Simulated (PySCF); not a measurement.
# NMR shielding calculation of C₂H₁₃ClSi₄

C₂H₁₃ClSi₄, SMILES C[Si]([SiH3])([SiH3])[SiH2]CCl, computed with GIAO PBE0/pcSseg-1 NMR shielding, non-relativistic, gas phase (PySCF 2.14.0).

The geometry comes from this level: GFN2-xTB. It belongs to a series of runs on one base structure; here: H on Si replaced by CH2Cl. Figures and captions count atoms from 1; the log counts them from 0 in places.

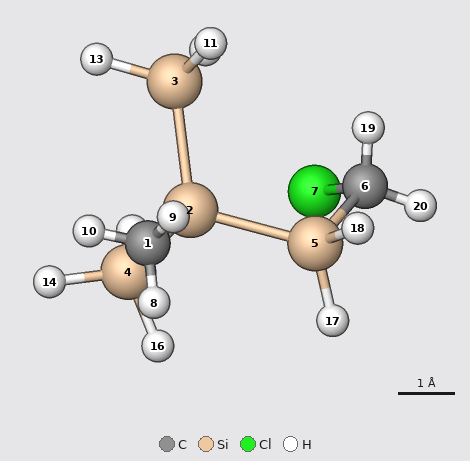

Fig. 1: The input geometry (ball-and-stick view, seen at a tilt; atoms are numbered from 1 in the order of the input).

## Key numbers

```csv
quantity,value
outcome,converged
total energy,−1701.391344 hartree
HOMO,−7.93 eV
LUMO,−0.90 eV
dipole moment,2.03 D
"isotropic shielding, C",155.2 to 193.6 ppm
"isotropic shielding, Si",403.2 to 457.7 ppm
"isotropic shielding, Cl",889.9 ppm
"isotropic shielding, H",27.4 to 31.5 ppm
hardware,"1 CPU thread, shared host"
wall time,66 s
peak memory,0.99 GiB
```

## The input
```
{"job": {"kind": "nmr", "xc": "PBE0", "basis": "pcSseg-1"}, "charge": 0, "multiplicity": 1}
C     -0.967015    -1.574634    -1.571816
Si    -0.397724    -0.156765    -0.405015
Si    -1.973974    -0.044350     1.330754
Si    -0.303558     1.801317    -1.696349
Si     1.714391    -0.819074     0.367611
C      2.069322     0.252580     1.916834
Cl     1.692753     1.958834     1.542893
H     -0.274784    -1.715419    -2.397099
H     -1.043853    -2.522707    -1.047237
H     -1.942348    -1.359625    -1.998900
H     -2.071479    -1.292045     2.097591
H     -1.637060     1.005246     2.293160
H     -3.329457     0.244937     0.853024
H     -1.379251     1.854801    -2.693355
H     -0.444030     2.997675    -0.867304
H      0.950750     1.930969    -2.443516
H      2.843423    -0.564244    -0.538766
H      1.929405    -2.195264     0.847238
H      1.449878    -0.019165     2.767884
H      3.109464     0.227610     2.229033
```

The first line tells a small driver script what to run in PySCF; the rest is the geometry in Å.

Launch command:
```bash
OMP_NUM_THREADS=1 python <driver script> task.json out
```

## Log
```
coarse grid: 18352 points
cycle   1  E = -1701.3194242471  dE =  1.511e-02  |g| = 3.607e-01  |ddm| = 3.913e+00
cycle   2  E = -1701.3149644375  dE =  4.460e-03  |g| = 3.824e-01  |ddm| = 7.215e-01
cycle   3  E = -1701.3535674815  dE = -3.860e-02  |g| = 4.785e-02  |ddm| = 4.165e-01
cycle   4  E = -1701.3541627448  dE = -5.953e-04  |g| = 1.783e-02  |ddm| = 8.674e-02
cycle   5  E = -1701.3542497632  dE = -8.702e-05  |g| = 4.292e-03  |ddm| = 2.710e-02
cycle   6  E = -1701.3542537379  dE = -3.975e-06  |g| = 1.772e-03  |ddm| = 5.574e-03
final grid: 151704 points
cycle   7  E = -1701.3913282273  dE = -2.315e-05  |g| = 8.149e-03  |ddm| = 2.184e-02
cycle   8  E = -1701.3913164754  dE =  1.175e-05  |g| = 1.037e-02  |ddm| = 1.514e-02
cycle   9  E = -1701.3913442226  dE = -2.775e-05  |g| = 8.371e-04  |ddm| = 8.969e-03
cycle  10  E = -1701.3913443465  dE = -1.239e-07  |g| = 2.314e-04  |ddm| = 1.087e-03
cycle  11  E = -1701.3913443606  dE = -1.410e-08  |g| = 5.009e-05  |ddm| = 2.978e-04
cycle  12  E = -1701.3913443612  dE = -6.216e-10  |g| = 1.567e-05  |ddm| = 7.424e-05
```

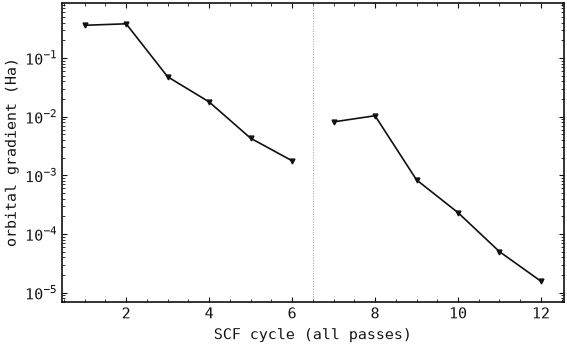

Fig. 2: Convergence of the self-consistent field: orbital gradient against the SCF cycle. The dotted line marks the change from a coarse to the final integration grid. The first 6 cycles use a coarse grid, the final grid takes over at cycle 7, and the field converges after 12 cycles in all.

```
converged SCF energy = -1701.3913443612

GIAO shielding tensors (ppm)
atom      isotropic    diamagn.    paramagn.     s11        s22        s33       span
  0 C      193.573     251.740     -58.167    191.591    192.604    196.523      4.932
  1 Si     445.084     881.849    -436.765    417.812    433.626    483.813     66.001
  2 Si     457.690     880.737    -423.047    441.843    446.401    484.826     42.983
  3 Si     449.289     880.181    -430.892    421.310    446.476    480.080     58.770
  4 Si     403.211     880.376    -477.164    351.965    401.036    456.632    104.667
  5 C      155.182     253.581     -98.398    129.525    142.621    193.401     63.876
  6 Cl     889.852    1148.759    -258.906    779.188    835.094   1055.275    276.086
  7 H       31.457      30.801       0.655     26.187     28.988     39.194     13.007
  8 H       31.432      31.005       0.428     26.097     29.017     39.183     13.086
  9 H       31.432      30.599       0.833     26.298     28.695     39.303     13.005
 10 H       28.094      29.636      -1.542     24.628     25.705     33.948      9.320
 11 H       28.040      29.593      -1.553     23.626     27.444     33.050      9.424
 12 H       28.100      29.444      -1.345     24.434     25.727     34.138      9.704
 13 H       28.101      29.356      -1.255     24.264     25.780     34.260      9.996
 14 H       28.092      29.269      -1.176     24.318     27.123     32.836      8.518
 15 H       27.957      29.207      -1.250     24.308     26.186     33.377      9.069
 16 H       27.434      29.827      -2.393     24.143     25.454     32.704      8.561
 17 H       27.395      29.842      -2.447     23.466     25.311     33.406      9.940
 18 H       28.820      31.201      -2.380     24.765     26.509     35.186     10.420
 19 H       28.489      28.826      -0.336     22.229     26.890     36.349     14.120
```

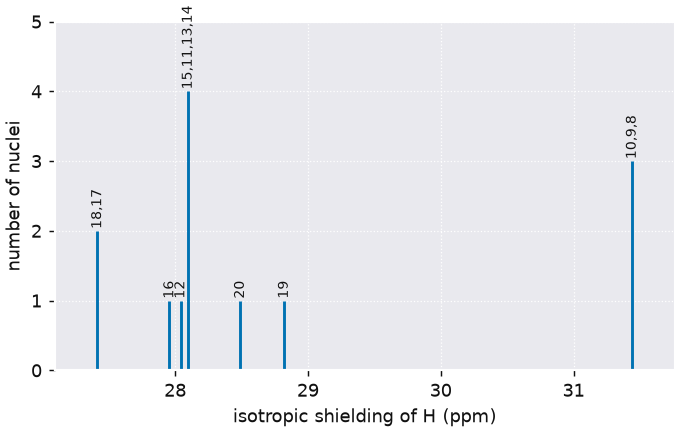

Fig. 3: Isotropic shieldings of the hydrogen nuclei in this fixed geometry, labelled by atom number; shielding grows to the right, so chemical shift grows to the left. The least shielded is H18 (27.4 ppm), the most shielded H8 (31.5 ppm).

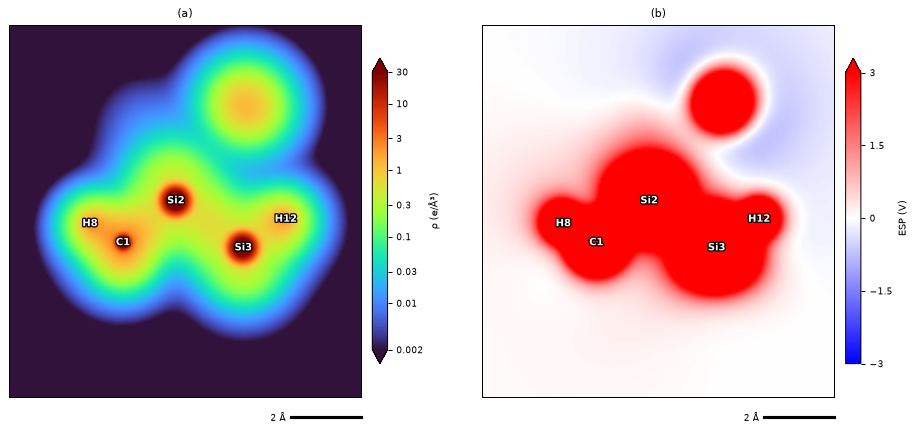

Fig. 4: (a) electron density; (b) molecular electrostatic potential on the plane of atoms Si2, C1 and H8. The section cuts through C, Si and H sites. C–Si (1.92 Å): ρ is about 0.86 e/Å³ halfway. Si–Si (2.35 Å): ρ at the midpoint is about 0.62 e/Å³. C–H (1.09 Å): ρ is about 1.9 e/Å³ halfway.

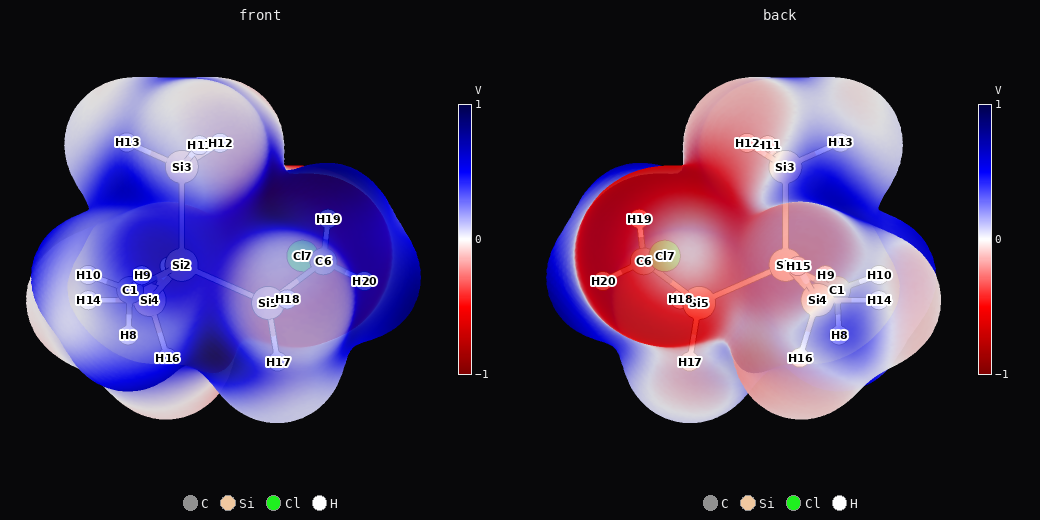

Fig. 5: The electrostatic potential painted on the density surface at 0.001 e/bohr³, seen at a tilt and from behind; the colour scale runs from red (negative) to blue (positive). Its dipole moment is 2.03 D.

Hardware: one thread of Arm Neoverse V1. The machine was shared with other jobs.
